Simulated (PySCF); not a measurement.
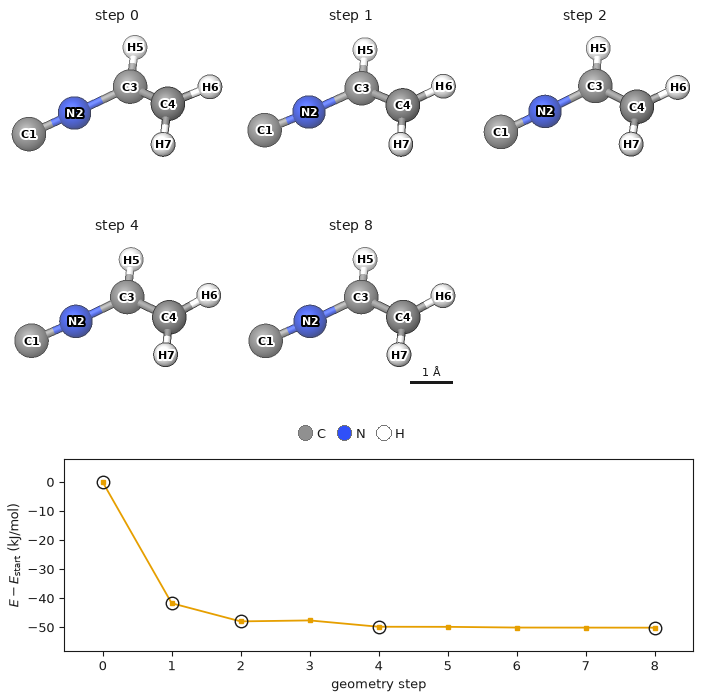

Frames of a relaxation of C3H3N, marked on the history of the run. A ball-and-stick model, seen at a tilt.

The start comes from MMFF94s. Its atoms were then displaced at random by about 0.03 Å.

All numbers below come from PySCF, PBE0-D3(BJ)/def2-SVP geometry optimisation, gas phase. 

What happens along the run?

Answer. C1 moves most after the best rigid fit: 0.12 Å. By element the largest moves are C 0.12 Å, H 0.11 Å, N 0.07 Å. Among the contacts that change: N2–C3 1.491 → 1.372 Å, C3–C4 1.284 → 1.335 Å, C1–N2 1.215 → 1.177 Å, C4–H7 1.117 → 1.092 Å. Among the angles between lasting bonds that change: N2–C3–H5 117.5° → 114.5°, H6–C4–H7 116.0° → 118.8°, N2–C3–C4 121.2° → 123.4°. Over 8 geometry steps the energy falls by 50.1 kJ/mol. Cost: 11 s on 1 thread of Intel(R) Xeon(R) Platinum 8488C, with other jobs on the host. From step 0 to 1: C1 moves most (0.16 Å), energy −41.7 kJ/mol. From step 1 to 2: C and H atoms move most (0.10 Å), energy −6.25 kJ/mol. From step 2 to 4: H6 moves most (0.08 Å), energy −1.85 kJ/mol. From step 4 to 8: C1 moves most (0.02 Å), energy −0.32 kJ/mol.
